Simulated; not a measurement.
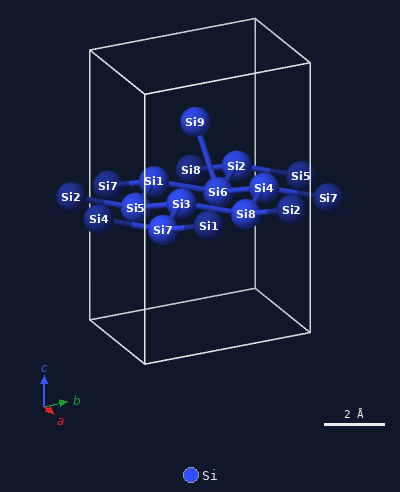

Fig. 1: The structure as given in the input (ball-and-stick view of the cell of the calculation, with the vacuum cut short, seen slightly off an axis; neighbours outside the cell are drawn fainter; atoms are numbered from 1 in the order of the input).

## Run report: Si, single-point calculation

System: Si (slab, 9 atoms in the cell).
Method: DFT, PBE, dispersion d3bj, plane waves, PAW, PAW set soft_1, spin-polarised.

Some settings of this run were made unusual or wrong on purpose. Figures and captions count atoms from 1; the log counts them from 0 in places.

### The input
```yaml
crystal:
  lattice:
    - [7.6950509539, 0.0, 0.0]
    - [-3.847525477, 6.6641096095, 0.0]
    - [0.0, 0.0, 15.9707979058]
  atoms:
    - { symbol: Si, position: [0.1666666667, 0.3333333334, 0.2799357886] }
    - { symbol: Si, position: [0.1666666667, 0.8333333334, 0.2799357886] }
    - { symbol: Si, position: [0.6666666667, 0.3333333334, 0.2799357886] }
    - { symbol: Si, position: [0.6666666667, 0.8333333333, 0.2799357886] }
    - { symbol: Si, position: [0.3333333333, 0.1666666667, 0.250457117] }
    - { symbol: Si, position: [0.3333333333, 0.6666666667, 0.250457117] }
    - { symbol: Si, position: [0.8333333333, 0.1666666667, 0.250457117] }
    - { symbol: Si, position: [0.8333333333, 0.6666666666, 0.250457117] }
    - { symbol: Si, position: [0.1666666667, 0.5833333333, 0.3906006479], spin: 2.0 }
basis:
  ecutwfc: 420
kpoints:
  mp_grid: { grid: [6, 5, 2] }
hamiltonian:
  xc: pbe
  pseudopotentials: { kind: paw, paw: { folder: soft_1 } }
  dispersion: d3bj
scf:
  occupations: { method: gaussian, width: 0.1 }
  max_iter: 50
output:
  forces: true
  eigenvalues: true
magnetization:
  spin_polarized: true
efield:
  axis: 3
  dipole_correction: true
  ramp_width: 0.04
```

Launched with:
```bash
dft run input.yaml --threads 1 --pin off --max-ram 3072MiB --backend cpu --events-out ev --progress --plain --runs-dir out
```

### Output
```
Warning: crystal.symmetry: narrowed to the stabiliser of the k-point mesh — unitary ops 2 → 1; excluded 1 operation that carries a point of the 6×5×2 mesh (shift [0, 0, 0]) off the mesh (the run samples exactly the mesh kpoints.mp_grid names, as under crystal.symmetry.detect: false, and its converged state has the mesh's symmetry, not the crystal's; ε∞, the Born charges and the force constants of a linear response (`dielectric:` by the response, `phonons.method: dfpt`) are averaged over those of the crystal's operations that the state keeps within a tolerance, where `mesh_tensors`, `unaveraged_element` or `gamma_mean_max_change_ev_ang2` stands beside them; a row that `dielectric.field_direction` solves alone is averaged likewise, with nothing beside; a Γ-centred mesh of equal divisions is mapped onto itself by every operation and keeps the whole group, as does a half-shifted one under kpoints.further_shifts: images)
Engine: dft, x86_64-unknown-linux-gnu
Pseudopotentials: kind: paw
Pseudopotential: Si, paw, valence charge 4, recommended cutoff 420 eV (normal), [file]
Functional definition: PBE
  parameter kappa = 0.804
  parameter beta = 0.06672455060314922
  exchange = pbe_x(kappa = kappa, mu = beta*pi^2/3)
  correlation = pbe_c(beta = beta)
Crystal: 9 atoms, lattice volume = 818.993 Å³
Basis set: ecut = 420 eV, 15995 PW (Γ), exchange–correlation on 108×108×216 points (8 copies of the dense FFT grid, shifted against one another)
Bands: 28, of which v1, the nominal top of the filled ones, is band 18 counted from 1 (17 counted from 0)
Symmetry: 1 space group operations
k-points: 32 of 60 (time reversal used)
Non-local potential: Si, projectors of the file, l = 0: 2, l = 1: 2, l = 2: 1
PAW form: soft (Blöchl's): semilocal exchange-correlation on the pseudo side does not see the compensation charge
PAW one-centre angular grid: Si, 110 points (default); XC on 64 Gauss nodes
Initial density: superposition of atomic densities (neutral atoms: chi_scale 0, normalization atom)
Starting moments: Σ|m| = 2 μB on 1 of 9 sites
Initial wavefunctions: pseudopotential atomic-orbital guess
Functional: x = pbe(κ = 0.804, μ = 0.2195149727645171), c = pbe(β = 0.06672455060314922)
SCF iter   1: F=—  HF=-5718.066035 eV  |F-HF|=—  |Δ(HF+E_count)|=         —  Δρ=1.16e-2 (↑1.16e-2 ↓1.13e-2)  dr2=4.55e0  dr2_m=1.96e-1  M=0.607 μB ∫|m|=0.816 μB  β_m=0.30  ethr=3.10e-3  p=-0.000 e·Å  D=-1.05e-8 V/Å  ΔV_dip=0.00 eV  dr2_dipole=2.15e-2  V_vac-E_F(+/−)=5.81/5.81 eV  ⟨swp⟩=15.4  Hψ=15704  notcnv=0
efield: sawtooth ramp at fractional position 0.8005 (placed from the atoms, in the widest stretch of the axis that holds none; the zero of the levels goes with the place), width 0.0400; the density the first Hamiltonian is built on has a dipole p = -0.000 e·Å; the dipole correction subtracts the counter field D = -1.05e-8 V/Å, which shifts the + side's vacuum level by +0.00 eV against the − side's; the planar-averaged density in the ramp window peaks in size at 2.5e-8 e/Å³
preconditioner: auto → LDOS  [metal: Δε(μ)=0.042 eV  Ē_g=7.387 eV  σ=0.100 eV  W_gap=0.23  n_scr=50 (ndim 8)  ℏωp=7.8 eV  f_vac=0.605  D(μ)=5.86/eV (n_scr^D=22)]
spin=Collinear: LDOS preconditioning applied to the charge; magnetization (m = ρ↑ − ρ↓) channel mixes plain (no charge-response kernel on spin).
SCF iter   2: F=—  HF=-5717.493794 eV  |F-HF|=—  |Δ(HF+E_count)|=   5.72e-1  Δρ=8.05e-3 (↑8.05e-3 ↓7.93e-3)  dr2=2.16e0  dr2_m=1.22e-1  M=0.412 μB ∫|m|=0.673 μB  β_m=0.30  ethr=3.10e-3  p=-0.005 e·Å  D=-1.20e-3 V/Å  ΔV_dip=0.02 eV  dr2_dipole=9.50e-3  V_vac-E_F(+/−)=5.50/5.48 eV  ⟨swp⟩=2.9  Hψ=3373  notcnv=0  defer=112  κ⁻¹=1.0e0(r=1)
SCF iter   3: F=—  HF=-5716.975105 eV  |F-HF|=—  |Δ(HF+E_count)|=   5.19e-1  Δρ=3.47e-3 (↑3.42e-3 ↓3.47e-3)  dr2=1.36e-1  dr2_m=7.00e-2  M=0.320 μB ∫|m|=0.585 μB  β_m=0.30  ethr=3.10e-3  p=-0.017 e·Å  D=-3.76e-3 V/Å  ΔV_dip=0.06 eV  dr2_dipole=1.61e-4  V_vac-E_F(+/−)=4.85/4.79 eV  ⟨swp⟩=3.2  Hψ=3810  notcnv=0  defer=112  κ⁻¹=5.4e-3(r=2)
SCF iter   4: F=—  HF=-5717.058125 eV  |F-HF|=—  |Δ(HF+E_count)|=   8.30e-2  Δρ=2.51e-3 (↑2.42e-3 ↓2.51e-3)  dr2=2.24e-2  dr2_m=4.25e-2  M=0.264 μB ∫|m|=0.499 μB  β_m=0.30  ethr=3.79e-4  p=-0.017 e·Å  D=-3.81e-3 V/Å  ΔV_dip=0.06 eV  dr2_dipole=4.82e-9  V_vac-E_F(+/−)=4.77/4.70 eV  ⟨swp⟩=3.5  Hψ=3712  notcnv=0  defer=218  κ⁻¹=1.7e-3(r=3)
SCF iter   5: F=—  HF=-5717.105940 eV  |F-HF|=—  |Δ(HF+E_count)|=   4.78e-2  Δρ=1.96e-3 (↑1.89e-3 ↓1.96e-3)  dr2=6.96e-3  dr2_m=2.65e-2  M=0.210 μB ∫|m|=0.426 μB  β_m=0.30  ethr=6.21e-5  p=-0.019 e·Å  D=-4.22e-3 V/Å  ΔV_dip=0.07 eV  dr2_dipole=3.46e-5  V_vac-E_F(+/−)=4.71/4.64 eV  ⟨swp⟩=2.5  Hψ=2306  notcnv=0  defer=218  κ⁻¹=5.2e-4(r=4)
SCF iter   6: F=—  HF=-5717.136565 eV  |F-HF|=—  |Δ(HF+E_count)|=   3.06e-2  Δρ=1.50e-3 (↑1.50e-3 ↓1.50e-3)  dr2=4.43e-4  dr2_m=1.68e-2  M=0.166 μB ∫|m|=0.361 μB  β_m=0.30  ethr=1.93e-5  p=-0.024 e·Å  D=-5.27e-3 V/Å  ΔV_dip=0.08 eV  dr2_dipole=2.36e-6  V_vac-E_F(+/−)=4.68/4.59 eV  ⟨swp⟩=2.3  Hψ=2665  notcnv=0  defer=218  κ⁻¹=3.7e-5(r=5)
SCF iter   7: F=—  HF=-5717.154806 eV  |F-HF|=—  |Δ(HF+E_count)|=   1.82e-2  Δρ=1.21e-3 (↑1.20e-3 ↓1.21e-3)  dr2=1.05e-4  dr2_m=1.08e-2  M=0.128 μB ∫|m|=0.308 μB  β_m=0.42  ethr=1.23e-6  p=-0.025 e·Å  D=-5.56e-3 V/Å  ΔV_dip=0.09 eV  dr2_dipole=2.06e-6  V_vac-E_F(+/−)=4.67/4.59 eV  ⟨swp⟩=3.0  Hψ=3149  notcnv=0  defer=218
Mixer restart at iter 7: flushing history
spin-set hold released at iteration 7 (site moments contracting): the magnetisation degrees of freedom join the quasi-Newton model from the next iteration; the mixer history was flushed
SCF iter   8: F=—  HF=-5717.170986 eV  |F-HF|=—  |Δ(HF+E_count)|=   1.62e-2  Δρ=8.80e-4 (↑8.78e-4 ↓8.80e-4)  dr2=9.19e-5  dr2_m=5.78e-3  M=0.089 μB ∫|m|=0.246 μB  β_m=0.65  ethr=2.92e-7  p=-0.026 e·Å  D=-5.65e-3 V/Å  ΔV_dip=0.09 eV  dr2_dipole=1.08e-6  V_vac-E_F(+/−)=4.67/4.58 eV  ⟨swp⟩=3.2  Hψ=3869  notcnv=0  defer=218
density mixer auto → msr1: a metal under ldos (density of states about μ 0.55 of a free-electron gas's, 50 screened modes)
SCF iter   9: F=—  HF=-5717.190650 eV  |F-HF|=—  |Δ(HF+E_count)|=   1.97e-2  Δρ=1.32e-4 (↑1.29e-4 ↓1.32e-4)  dr2=3.98e-5  dr2_m=1.25e-4  M=-0.007 μB ∫|m|=0.077 μB  β_m=0.82  ethr=2.55e-7  p=-0.027 e·Å  D=-5.90e-3 V/Å  ΔV_dip=0.09 eV  dr2_dipole=3.50e-7  V_vac-E_F(+/−)=4.67/4.58 eV  ⟨swp⟩=4.3  Hψ=5049  notcnv=0  defer=224
SCF iter  10: F=—  HF=-5717.191193 eV  |F-HF|=—  |Δ(HF+E_count)|=   5.43e-4  Δρ=6.95e-5 (↑6.95e-5 ↓6.06e-5)  dr2=4.69e-5  dr2_m=2.83e-5  M=-0.004 μB ∫|m|=0.051 μB  β_m=0.82  ethr=1.11e-7  p=-0.027 e·Å  D=-5.87e-3 V/Å  ΔV_dip=0.09 eV  dr2_dipole=6.01e-7  V_vac-E_F(+/−)=4.67/4.58 eV  ⟨swp⟩=3.0  Hψ=3851  notcnv=0  defer=224
SCF iter  11: F=—  HF=-5717.191331 eV  |F-HF|=—  |Δ(HF+E_count)|=   1.38e-4  Δρ=3.92e-5 (↑3.70e-5 ↓3.92e-5)  dr2=7.33e-6  dr2_m=1.05e-5  M=-0.004 μB ∫|m|=0.036 μB  β_m=0.91  ethr=1.11e-7  p=-0.026 e·Å  D=-5.77e-3 V/Å  ΔV_dip=0.09 eV  dr2_dipole=9.01e-7  V_vac-E_F(+/−)=4.67/4.58 eV  ⟨swp⟩=3.1  Hψ=3612  notcnv=0  defer=224
SCF iter  12: F=—  HF=-5717.191395 eV  |F-HF|=—  |Δ(HF+E_count)|=   6.40e-5  Δρ=2.20e-5 (↑2.20e-5 ↓2.07e-5)  dr2=3.32e-6  dr2_m=3.26e-6  M=-0.004 μB ∫|m|=0.022 μB  β_m=0.96  ethr=2.04e-8  p=-0.027 e·Å  D=-5.90e-3 V/Å  ΔV_dip=0.09 eV  dr2_dipole=2.60e-7  V_vac-E_F(+/−)=4.67/4.58 eV  ⟨swp⟩=3.1  Hψ=3589  notcnv=0  defer=224
SCF iter  13: F=—  HF=-5717.191420 eV  |F-HF|=—  |Δ(HF+E_count)|=   2.51e-5  Δρ=1.06e-5 (↑1.04e-5 ↓1.06e-5)  dr2=1.84e-6  dr2_m=7.09e-7  M=-0.002 μB ∫|m|=0.009 μB  β_m=0.95  ethr=9.22e-9  p=-0.026 e·Å  D=-5.85e-3 V/Å  ΔV_dip=0.09 eV  dr2_dipole=3.03e-8  V_vac-E_F(+/−)=4.67/4.58 eV  ⟨swp⟩=3.0  Hψ=3844  notcnv=0  defer=224
SCF iter  14: F=—  HF=-5717.191425 eV  |F-HF|=—  |Δ(HF+E_count)|=   4.18e-6  Δρ=5.86e-6 (↑5.69e-6 ↓5.86e-6)  dr2=4.79e-7  dr2_m=2.22e-7  M=-0.001 μB ∫|m|=0.005 μB  β_m=0.97  ethr=5.11e-9  p=-0.027 e·Å  D=-5.86e-3 V/Å  ΔV_dip=0.09 eV  dr2_dipole=1.12e-10  V_vac-E_F(+/−)=4.67/4.58 eV  ⟨swp⟩=3.1  Hψ=3687  notcnv=0  defer=224
SCF iter  15: F=—  HF=-5717.191426 eV  |F-HF|=—  |Δ(HF+E_count)|=   1.36e-6  Δρ=2.69e-6 (↑2.69e-6 ↓2.59e-6)  dr2=2.00e-7  dr2_m=3.98e-8  M=-0.001 μB ∫|m|=0.002 μB  β_m=0.89  ethr=1.33e-9  p=-0.027 e·Å  D=-5.87e-3 V/Å  ΔV_dip=0.09 eV  dr2_dipole=1.42e-8  V_vac-E_F(+/−)=4.67/4.58 eV  ⟨swp⟩=3.6  Hψ=3722  notcnv=0  defer=224
SCF iter  16: F=—  HF=-5717.191426 eV  |F-HF|=—  |Δ(HF+E_count)|=   2.66e-7  Δρ=1.15e-6 (↑1.02e-6 ↓1.15e-6)  dr2=2.19e-8  dr2_m=7.32e-9  M=-0.000 μB ∫|m|=0.001 μB  β_m=0.84  ethr=2.78e-10  p=-0.026 e·Å  D=-5.85e-3 V/Å  ΔV_dip=0.09 eV  dr2_dipole=2.12e-10  V_vac-E_F(+/−)=4.67/4.58 eV  ⟨swp⟩=18.7  Hψ=13282  notcnv=0
SCF iter  17: F=—  HF=-5717.191426 eV  |F-HF|=—  |Δ(HF+E_count)|=   4.04e-8  Δρ=5.45e-7 (↑5.45e-7 ↓4.88e-7)  dr2=1.52e-9  dr2_m=1.89e-9  M=-0.000 μB ∫|m|=0.000 μB  β_m=0.91  ethr=6.08e-11  p=-0.027 e·Å  D=-5.86e-3 V/Å  ΔV_dip=0.09 eV  dr2_dipole=9.11e-12  V_vac-E_F(+/−)=4.67/4.58 eV  ⟨swp⟩=4.1  Hψ=5570  notcnv=0
SCF iter  18: F=—  HF=-5717.191426 eV  |F-HF|=—  |Δ(HF+E_count)|=   1.04e-8  Δρ=2.38e-7 (↑2.30e-7 ↓2.38e-7)  dr2=2.66e-10  dr2_m=3.87e-10  M=-0.000 μB ∫|m|=0.000 μB  β_m=0.96  ethr=4.24e-12  p=-0.027 e·Å  D=-5.86e-3 V/Å  ΔV_dip=0.09 eV  dr2_dipole=2.19e-12  V_vac-E_F(+/−)=4.67/4.58 eV  ⟨swp⟩=4.0  Hψ=4729  notcnv=0
SCF iter  19: F=—  HF=-5717.191426 eV  |F-HF|=—  |Δ(HF+E_count)|=   2.29e-9  Δρ=1.03e-7 (↑1.03e-7 ↓9.07e-8)  dr2=1.86e-10  dr2_m=5.48e-11  M=-0.000 μB ∫|m|=0.000 μB  β_m=0.88  ethr=1.00e-12  p=-0.027 e·Å  D=-5.86e-3 V/Å  ΔV_dip=0.09 eV  dr2_dipole=1.44e-13  V_vac-E_F(+/−)=4.67/4.58 eV  ⟨swp⟩=3.0  Hψ=4342  notcnv=0
SCF iter  20: F=-5717.191426 eV  HF=-5717.191426 eV  |F-HF|=0.00e0  |Δ(HF+E_count)|=  3.06e-10  Δρ=5.16e-8 (↑4.47e-8 ↓5.16e-8)  dr2=5.69e-11  dr2_m=1.38e-11  M=-0.000 μB ∫|m|=0.000 μB  ethr=1.00e-12  p=-0.027 e·Å  D=-5.86e-3 V/Å  ΔV_dip=0.09 eV  dr2_dipole=1.71e-12  V_vac-E_F(+/−)=4.67/4.58 eV  ⟨swp⟩=3.0  Hψ=3478  notcnv=0
SCF 1 converged in 20 iterations: F = -5717.191426 eV  dr2 = 5.69e-11
  greatest PAW one-centre occupation: 0.729 electrons in one spin orbital (limit 2), on the Si atom at site 8 (counted from 0), in its partial waves of l = 0
```

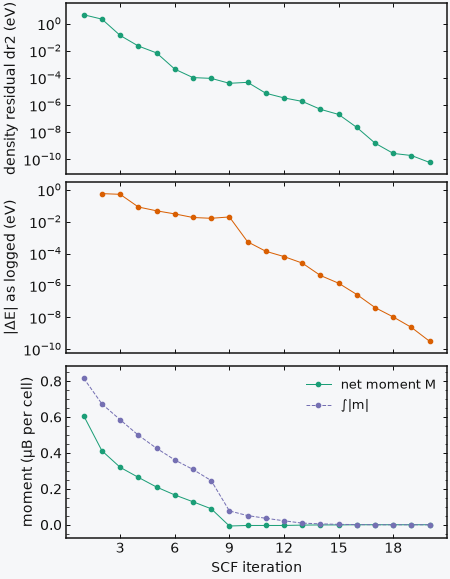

Fig. 2: Convergence of the self-consistent field: density residual dr2, size of the energy change and magnetic moment against the SCF iteration. The residual falls almost steadily, with no more than small rises. The net moment goes from 0.6 to 0.0 μB per cell, and ∫|m| falls to zero.

```
WARN: the starting moments were not kept: the SCF closed with an absolute magnetisation of 3.2e-5 μB, where they sum to 2 μB in size (1 site). That is at most 0.1 of that sum. Measured as dr2_m measures the in/out step, that magnetisation stands 3.1e-11 eV from none, at or under the dr2_threshold of 1.0e-7 eV: it is no larger than a step whose dr2_m would equal this threshold. The system may hold no moment; this SCF shows only that its start led to no more than that. To try another start: raise the starting moments (crystal.atoms[].spin, magnetization.per_species, magnetization.initial_magnetization, or on a non-collinear deck that types none of these the spinor_matrix: blocks that start its atoms; where the total moment is fixed, keep their sum and leave initial_magnetization as it is; typed ones take the place of any that the run laid by itself, positive ones on a crystal's lanthanoids without a Hubbard term where scf.initial_density.shell_occupations: [] is typed) or, if the notice of its spin-set hold's release reads "site moments contracting" or "site moments show no strong build", lengthen the hold (scf.mixing.spin_hold: { on: { confirm: 4 } }). Each may lead to a state that holds a moment. A second SCF, from the converged charge density, with the starting moments and any scf.initial_density.shell_occupations laid on it anew, would have followed, and was not run: the deck does not ask for one (magnetization.retry_lost_moments is false, the default). To let it run, set magnetization.retry_lost_moments: true and run the deck again, where that key's refused combinations let it; where memory then withholds it, that run's warning says so.
SCF converged after 20 iterations
Magnetization: -0.0000 μB (18.0000 up, 18.0000 down)
Absolute magnetization: 0.0000 μB (∫|ρ↑−ρ↓|, with the PAW one-centre terms)
Spin contamination: 0.0000 ħ² per cell (⟨S²⟩ above its minimum at these occupations)
Per-site moments (μB) at R_I (Å): [(-3.619622010577132e-7, 0.9366688616416013), (-3.7924026948129547e-7, 0.9366688616416016), (-1.271314353145704e-6, 0.9366688615071408), (1.1631891232411323e-6, 0.9366688617760623), (1.5822530135615598e-6, 0.9366688616416013), (-3.824375762661794e-7, 0.9366688616416018), (-1.7835957183249446e-6, 0.9366688615071408), (-1.7668752453593066e-6, 0.9366688615071408), (1.1925123578004447e-6, 1.0306870489320994)]
Free energy (F): -5717.191426 eV
Harris-Foulkes:  -5717.191426 eV  (|F-HF|=0.00e0)
Internal energy: -5717.176828 eV  (E = F + TS)
E sigma→0 (E₀):  -5717.184127 eV
Entropy (-TS):   -0.014598 eV (-1.622 meV/atom)
Fermi energy:    -2.173614 eV
Dipole field:    D = -0.005855 V/Å  (p = -0.026501 e·Å, saw-weighted, corrected)
Work function:   Φ+ = 4.6723 eV   Φ− = 4.5788 eV
Levels:          The Fermi level and band energies are counted from a zero that moves with the ramp; work functions are not
--- Per-component energies (eV) ---
  E_band       = -257.321259
  E_kinetic    = 353.358354
  E_local      = -4297.396551  (includes V_loc(G=0)·N_el)
  E_nonlocal   = 206.418212
  E_hartree    = 1955.694122
  E_xc         = -500.268388
  E_vxc        = -418.483329  (∫ρ·V_xc dr)
  E_paw        = -4602.258951  (= ΣΔE_a)
  E_vpaw       = -12.467313  (= ΣTr[D̂ρ^β])
  E_aug_tail   = 0.000357  (compensation charges beyond the density's cutoff)
  E_efield     = 0.000078  (sawtooth field / dipole correction)
  E_vefield    = -0.139211  (∫n·V_field dr)
  E_ewald      = 1168.947685
  E_disp       = -1.671747  (pairwise vdW)
  E_smearing   = -0.014598  (= −TS)
  E_closure    = -0.000000  (closes the sum)
  Σ components = -5717.191426   (vs F -5717.191426, Δ=0.00e0)
--- Forces (eV/Å), atoms counted from 1 ---
  atom   1  Si    -0.45472663     0.45526740     0.46780009
  atom   2  Si     0.16735259    -0.61502602     0.47020589
  atom   3  Si    -0.14687778    -0.08363429     0.16586754
  atom   4  Si     0.29000408     0.16851245     0.10029807
  atom   5  Si     0.51941605     0.29600281    -0.16403498
  atom   6  Si     0.05159489     0.02771447    -0.90568003
  atom   7  Si    -0.03555401    -0.18757242    -0.06188823
  atom   8  Si    -0.18001547     0.05945814    -0.06382408
  atom   9  Si    -0.21119348    -0.12072191    -0.00874948
  max |Σ_I F_I| component: 5.21e-6 eV/Å
--- Band table (eV; the first three rows and the last of 64) ---
  k-point 0 ↑: bands = ["-13.7305", "-11.7533", "-11.2899", "-11.1095", "-10.0487", "-9.5872", "-9.5296", "-7.8993", "-5.2701", "-5.0812", "-4.9279", "-4.8367", "-4.2417", "-3.8154", "-3.4932", "-3.4484", "-3.2872", "-2.6318", "-2.1517", "-2.1186", "-1.4264", "-1.2875", "-1.1331", "-0.3983", "0.2919", "0.4158", "0.5326", "0.5921"]
  k-point 1 ↑: bands = ["-13.7305", "-11.7533", "-11.2899", "-11.1095", "-10.0487", "-9.5872", "-9.5296", "-7.8993", "-5.2701", "-5.0812", "-4.9279", "-4.8367", "-4.2417", "-3.8154", "-3.4932", "-3.4484", "-3.2872", "-2.6318", "-2.1517", "-2.1186", "-1.4264", "-1.2875", "-1.1331", "-0.3983", "0.2919", "0.4158", "0.5326", "0.5924"]
  k-point 2 ↑: bands = ["-13.6262", "-12.0238", "-11.4976", "-11.2417", "-9.7560", "-9.3368", "-9.0053", "-7.9030", "-5.7227", "-5.4770", "-5.0379", "-4.8710", "-4.4152", "-4.1208", "-3.8440", "-3.6805", "-3.3114", "-2.5104", "-2.1567", "-1.5230", "-1.2704", "-0.6764", "-0.5303", "-0.0567", "0.2452", "0.4825", "0.7863", "0.9082"]
  k-point 31 ↓: bands = ["-13.2846", "-12.6430", "-11.8873", "-11.1245", "-9.5239", "-8.6794", "-8.2269", "-7.2269", "-6.5654", "-6.4363", "-5.9595", "-4.8923", "-4.6506", "-4.4206", "-4.3085", "-3.8975", "-3.2671", "-2.3862", "-1.7105", "-1.0542", "-0.7216", "-0.2674", "-0.0365", "0.3507", "0.7569", "1.3964", "1.6939", "1.8881"]
```

### Outcome

- outcome: converged
- electrons treated: 36
- free energy: −5717.1914 eV
- Fermi energy: −2.174 eV
- gap on the k-point mesh: none (metallic)
- net moment of the cell: 0.00 μB
- integrated absolute moment: 0.00 μB
- largest force (length of the vector): 0.908 eV/Å
- hardware: 1 thread of Intel Xeon (Granite Rapids), 32 GiB of memory available, shared host
- wall time: 2 min
- peak memory: 1.5 GiB

A setting was made wrong on purpose: a mesh that breaks the symmetry (`kpoints.mp_grid.grid`). The run converged; whether the setting changed the result can't be told without a sound run beside it. The program warns: some starting moments were not kept; the k-point mesh lowers the symmetry that the run can use.
